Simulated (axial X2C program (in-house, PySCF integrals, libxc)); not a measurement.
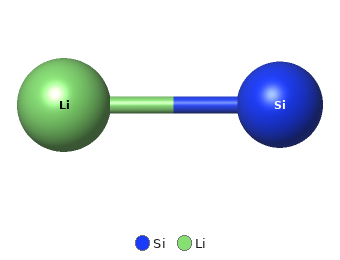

Fig. 1: The molecule at the reference distance of 2.546 Å.

# SiLi⁻: relativistic diatomic calculation

- system: SiLi⁻, single determinant with M_S = 1 and |Λ| = 0 (not the lowest found).
- method: PBE0, spin-free X2C-1e, Si dyall-av3z, Li dyall-av3z (cores contracted) (axial X2C program (in-house, PySCF integrals, libxc))

**The input**
```
{"zs": [14, 3], "q": -1, "bas": ["dyall-av3z", "dyall-av3z"], "levels": ["PBE0", "HF", "TPSS"], "cc": true, "r0": 2.49, "thr": -2.0, "nmax": 90, "npts": 10, "nst": 2, "ntry": 6}
```

The line is the task of a batch: nuclear charges, charge, bases, the levels to run, a first guess of the distance and further settings. This report covers PBE0 without spin-orbit coupling. The log is that of the reference distance 2.546 Å.

The run was one of a batch that the task file lists, launched with:
```bash
python <driver script> task.json out
```

**The program's output**
```
spin-free X2C-1e  PBE0
basis functions 113  fitting functions 545  grid points 4363
iter        total energy     max residual
   1       -296.653454039     7.34e-01
   2       -297.382631783     2.49e-02
   3       -296.455621758     8.40e-02
   4       -297.400239694     1.76e-02
   5       -297.425780450     3.86e-03
   6       -297.426571906     4.22e-03
   7       -297.427546162     2.16e-03
   8       -297.428112701     3.04e-03
   9       -297.427192847     2.99e-03
  10       -297.426158696     2.32e-03
  11       -297.426370334     1.09e-03
  12       -297.426401041     2.56e-04
  13       -297.426401907     9.11e-05
  14       -297.426402381     1.02e-05
  15       -297.426402387     1.72e-06
  16       -297.426402387     6.90e-07
converged
one-electron -432.46594272  Coulomb 149.06013900  exact exchange -5.56031906  xc functional -17.18983298  nuclear repulsion 8.72955336
```

**The points of the curve**

```
R (Å)  E (hartree)  dipole (D; origin at the first atom, positive when the second is positive)  highest filled (eV)  lowest empty (eV)
2.215  −297.419744                                                                       −1.84                 0.35               1.41
2.317  −297.423868                                                                       −2.05                 0.29               1.41
2.393  −297.425559                                                                       −2.24                 0.25               1.41
2.470  −297.426337                                                                       −2.46                 0.22               1.41
2.546  −297.426402                                                                       −2.68                 0.19               1.41
2.635  −297.425790                                                                       −2.97                 0.16               1.41
2.724  −297.424639                                                                       −3.27                 0.13               1.41
2.839  −297.422607                                                                       −3.68                 0.10               1.40
2.979  −297.419627                                                                       −4.21                 0.08               1.40
```

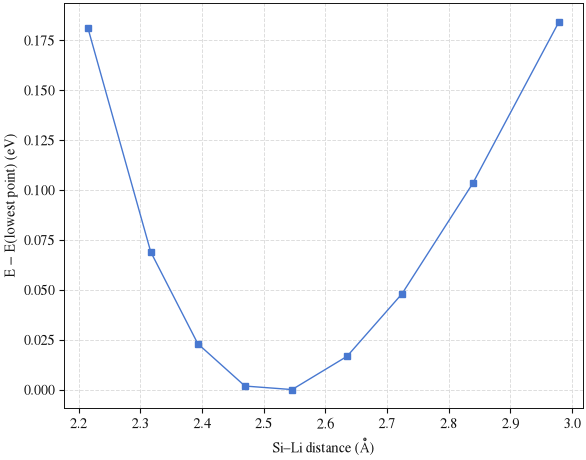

Fig. 2: Energy at 9 bond lengths, for one set of occupations held fixed; the line joins the points. A polynomial of degree 6 through 9 points gives rₑ = 2.515 Å, ωₑ = 371.2 cm⁻¹, ωₑxₑ = 3.7 cm⁻¹ and Bₑ = 0.4751 cm⁻¹. The minimum lies 1.00 eV below Si⁻ + Li, each computed as one determinant at the same level.

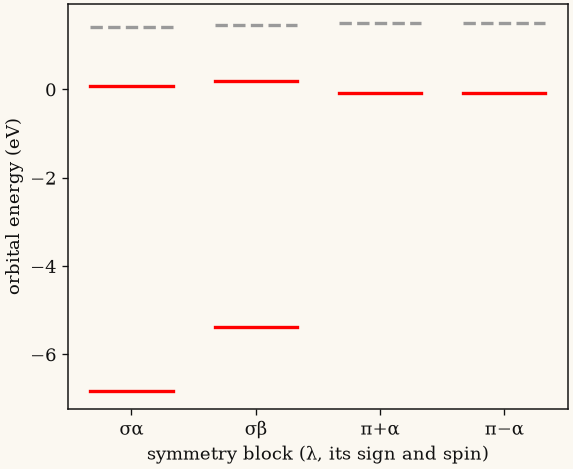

Fig. 3: Orbital energies near the frontier at 2.55 Å, filled (solid) and empty (dashed); a label such as π−α means λ = −1 and α spin. The highest filled orbital (σβ; 69 % Si p, 23 % Li s) lies at 0.19 eV, the lowest empty one (σα; 76 % Li p, 19 % Li s) at 1.41 eV. A filled level above zero is held only by the finite basis .

**Results in brief**

- outcome: converged; a filled level lies above zero
- bond length rₑ: 2.515 Å
- ωₑ: 371.2 cm⁻¹
- energy at the minimum: −297.42645 hartree
- depth below the fragments: 1.00 eV
- largest ⟨S²⟩ along the curve: 2.07
- hardware: 1 thread of Intel Xeon (Granite Rapids), 128 GiB of memory available, shared host
- wall time: 2.6 s

**Notes**

The highest filled level (PBE0, up to 0.35 eV) lies above zero. That is common for anions, where the functional's self-interaction leaves the outer electrons unbound; only the finite basis holds them, so such levels depend on it. Limits: 9 of the 10 points asked for were kept.
